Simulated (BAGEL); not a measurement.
# A workflow on CH5BOSi (SMILES B[SiH2]C=O)

We compute a single-point energy (HF/6-31G*), then a single-point energy (NEVPT2(2,2)/6-31G*), then a single-point energy (CASPT2(2,2)/6-31G*) of CH5BOSi. 

The calculation is run with BAGEL 1.2.2.

### 1 The structure to begin with

The species is CH5BOSi (9 atoms), meant as a singlet with charge 0. SMILES: `B[SiH2]C=O`. One bond was lengthened or shortened from a relaxed shape.

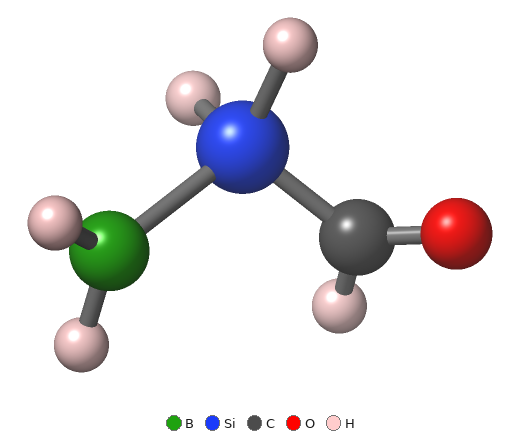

Viewed from a chosen angle; boron green, silicon blue, carbon dark grey, oxygen red, hydrogen pink.

### 2 The energy at HF/6-31G(d) (density fitting with svp-jkfit, spherical functions) (run 1)

Contents of input.json:

```json
{ "bagel" : [

{
  "title" : "molecule",
  "basis" : "6-31gs.json",
  "df_basis" : "svp-jkfit",
  "angstrom" : true,
  "geometry" : [
    { "atom" : "B", "xyz" : [      -0.992128,       0.797847,      -0.790962 ] },
    { "atom" : "Si", "xyz" : [       0.568772,      -0.258153,      -0.104362 ] },
    { "atom" : "C", "xyz" : [       0.330600,      -0.553700,       1.494500 ] },
    { "atom" : "O", "xyz" : [       1.022800,      -0.098400,       2.365800 ] },
    { "atom" : "H", "xyz" : [      -2.099628,       0.466047,      -0.484862 ] },
    { "atom" : "H", "xyz" : [      -0.870828,       1.747247,      -1.504762 ] },
    { "atom" : "H", "xyz" : [       1.916072,       0.335447,      -0.288562 ] },
    { "atom" : "H", "xyz" : [       0.499972,      -1.593053,      -0.773762 ] },
    { "atom" : "H", "xyz" : [      -0.539200,      -1.202400,       1.762900 ] }
  ]
},

{ "title" : "hf" },

{ "title" : "print", "file" : "orbitals.molden", "orbitals" : true }

]}
```

The basis set 6-31G* is read from a file made from the Basis Set Exchange's data (not shown).

Command:

```
$ BAGEL_NUM_THREADS=1 BAGEL input.json > input.out
```

What it wrote:

```text
* using 1 threads per process

  ===============================================================
  ===============================================================

  *** Geometry ***

  { "atom" : "B", "xyz" : [     -1.874850,      1.507712,     -1.494702 ] },
  { "atom" : "Si", "xyz" : [      1.074823,     -0.487838,     -0.197216 ] },
  { "atom" : "C", "xyz" : [      0.624743,     -1.046341,      2.824196 ] },
[... 5 lines of this table left out ...]
  { "atom" : "H", "xyz" : [     -1.018940,     -2.272207,      3.331398 ] },

  Number of auxiliary basis functions:      445

  Since a DF basis is specified, we compute 2- and 3-index integrals:
    o Being stored without compression. Storage requirement is 0.017 GB

  Number of basis functions:       70
  Number of electrons      :       38

    * METHOD: MOLECULE                             0.20

  *** RHF ***

  === Nuclear Repulsion ===
   141.9639701823

      * DIIS with orbital gradients will be used.

  === RHF iteration (6-31gs.json) ===
      0       -428.90952653          0.02224983           0.05
      1       -429.00955611          0.01932424           0.05
      2       -429.12837967          0.00244953           0.05
[... 13 lines of this table left out ...]
     16       -429.13333399          0.00000001           0.05
    * SCF iteration converged.

    * Permanent dipole moment:
           (    0.643756,     0.178240,     0.762804) a.u.

    * METHOD: HF                                   0.99

    * METHOD: PRINT                                0.01

  ===============================================================
```

Wall time 1.3 s (1 thread of Arm Neoverse V1, shared host); peak memory 0.15 GiB.

### 3 A single-point energy at NEVPT2(2,2)/6-31G(d) (density fitting with svp-jkfit, spherical functions) (run 2)

Contents of nevpt2.json:

```json
{ "bagel": [

{
  "title": "molecule",
  "basis": "6-31gs.json",
  "df_basis": "svp-jkfit",
  "angstrom": true,
  "geometry": [
    { "atom": "B", "xyz": [   -0.992128,    0.797847,   -0.790962 ] },
    { "atom": "Si", "xyz": [    0.568772,   -0.258153,   -0.104362 ] },
    { "atom": "C", "xyz": [    0.330600,   -0.553700,    1.494500 ] },
    { "atom": "O", "xyz": [    1.022800,   -0.098400,    2.365800 ] },
    { "atom": "H", "xyz": [   -2.099628,    0.466047,   -0.484862 ] },
    { "atom": "H", "xyz": [   -0.870828,    1.747247,   -1.504762 ] },
    { "atom": "H", "xyz": [    1.916072,    0.335447,   -0.288562 ] },
    { "atom": "H", "xyz": [    0.499972,   -1.593053,   -0.773762 ] },
    { "atom": "H", "xyz": [   -0.539200,   -1.202400,    1.762900 ] }
  ]
},
{ "title": "hf", "charge": 0 },
{
  "title": "nevpt2",
  "nstate": 1,
  "nact": 2,
  "nclosed": 18,
  "charge": 0,
  "active": [10, 22],
  "maxiter": 200,
  "natocc": true,
  "ncore": 8
},
{ "title": "print", "file": "orbitals.molden", "orbitals": true }

]}
```

The basis set 6-31G* is read from a file made from the Basis Set Exchange's data (not shown).

Command:

```
$ BAGEL_NUM_THREADS=1 BAGEL nevpt2.json > nevpt2.out
```

What it wrote:

```text
* using 1 threads per process

  ===============================================================
  ===============================================================

  *** Geometry ***

  { "atom" : "B", "xyz" : [     -1.874850,      1.507712,     -1.494702 ] },
  { "atom" : "Si", "xyz" : [      1.074823,     -0.487838,     -0.197216 ] },
  { "atom" : "C", "xyz" : [      0.624743,     -1.046341,      2.824196 ] },
[... 5 lines of this table left out ...]
  { "atom" : "H", "xyz" : [     -1.018940,     -2.272207,      3.331398 ] },

[... 23 lines left out ...]
    * SCF iteration converged.
[... 1 line left out ...]
    * Permanent dipole moment:
[... 28 lines left out ...]
    * Second-order optimization converged. *
[... 9 lines left out ...]
     * ci vector, state   0, <S^2> = 0.0000
       2.     0.9975863944
       .2    -0.0694361984

  === DF-NEVPT2 calculation ===

    * 3-index integral transformation done
    * assembly done

      NEVPT2 correlation energy:   -0.4250600227      0.11

          (+0)     -0.3524294377
          (+0)'    -0.0185589597
          (+1)     -0.0108843744
          (+1)'    -0.0000000000
          (+2)     -0.0003339435
          (-1)     -0.0343491819
          (-1)'     0.0000000000
          (-2)     -0.0085041255

      NEVPT2 total energy:       -429.5678843841

    * METHOD: NEVPT2                               5.43

    * METHOD: PRINT                                0.01

  ===============================================================
```

Run time: 6.9 s. Hardware: 1 thread of Arm Neoverse V1, shared host; peak memory 0.15 GiB.

### 4 A single-point energy at CASPT2(2,2)/6-31G(d) (density fitting with svp-jkfit, spherical functions) (run 3)

Contents of calc.json:

```json
{ "bagel" : [

{
  "title" : "molecule",
  "basis" : "6-31gs.json",
  "df_basis" : "svp-jkfit",
  "angstrom" : true,
  "geometry" : [
    { "atom" : "B", "xyz" : [   -0.992128,    0.797847,   -0.790962 ] },
    { "atom" : "Si", "xyz" : [    0.568772,   -0.258153,   -0.104362 ] },
    { "atom" : "C", "xyz" : [    0.330600,   -0.553700,    1.494500 ] },
    { "atom" : "O", "xyz" : [    1.022800,   -0.098400,    2.365800 ] },
    { "atom" : "H", "xyz" : [   -2.099628,    0.466047,   -0.484862 ] },
    { "atom" : "H", "xyz" : [   -0.870828,    1.747247,   -1.504762 ] },
    { "atom" : "H", "xyz" : [    1.916072,    0.335447,   -0.288562 ] },
    { "atom" : "H", "xyz" : [    0.499972,   -1.593053,   -0.773762 ] },
    { "atom" : "H", "xyz" : [   -0.539200,   -1.202400,    1.762900 ] }
  ]
},
{ "title" : "hf" },
{ "title" : "casscf", "nstate" : 1, "nact" : 2, "nclosed" : 18, "active" : [10, 22], "maxiter" : 200, "natocc" : true },
{ "title" : "print", "file" : "orbitals.molden", "orbitals" : true },
{ "title" : "smith", "method" : "caspt2", "ms" : true, "xms" : true, "sssr" : true, "shift" : 0.2, "shift_imag" : true, "ncore" : 8 }

]}
```

The basis set 6-31G* is read from a file made from the Basis Set Exchange's data (not shown).

Command:

```
$ BAGEL_NUM_THREADS=1 BAGEL calc.json > calc.out
```

What it wrote:

```text
* using 1 threads per process

  ===============================================================
  ===============================================================

  *** Geometry ***

  { "atom" : "B", "xyz" : [     -1.874850,      1.507712,     -1.494702 ] },
  { "atom" : "Si", "xyz" : [      1.074823,     -0.487838,     -0.197216 ] },
  { "atom" : "C", "xyz" : [      0.624743,     -1.046341,      2.824196 ] },
[... 5 lines of this table left out ...]
  { "atom" : "H", "xyz" : [     -1.018940,     -2.272207,      3.331398 ] },

[... 25 lines left out ...]
    * Permanent dipole moment:
[... 37 lines left out ...]
     * ci vector, state   0, <S^2> = 0.0000
[... 21 lines left out ...]
       #      aibj      arbs      arbi      airj      risj      airs      arst      rist         Etot      error   time
[... 8 lines left out ...]
      ------------------------------------------------------------------------------------------------------------------

    * CASPT2 energy : state  0     -429.5784732890
        w/o shift correction       -429.5759581757
        reference weight              0.8658911267

    * METHOD: SMITH                                0.46

  ===============================================================
```

It took 7.2 s on 1 thread of Arm Neoverse V1, shared host; peak memory 0.15 GiB.

### 5 Summary of results

| quantity | value |
| --- | --- |
| run 1, HF/6-31G*: total energy | -429.13333 Eh |
| run 1, HF/6-31G*: dipole moment | 2.58 D |
| run 1, HF/6-31G*: HOMO energy | -10.96 eV |
| run 1, HF/6-31G*: LUMO energy | 1.16 eV |
| run 1, HF/6-31G*: HOMO–LUMO gap | 12.12 eV |
| run 2, NEVPT2(2,2)/6-31G*: total energy | -429.56788 Eh |
| run 3, CASPT2(2,2)/6-31G*: total energy | -429.57847 Eh |
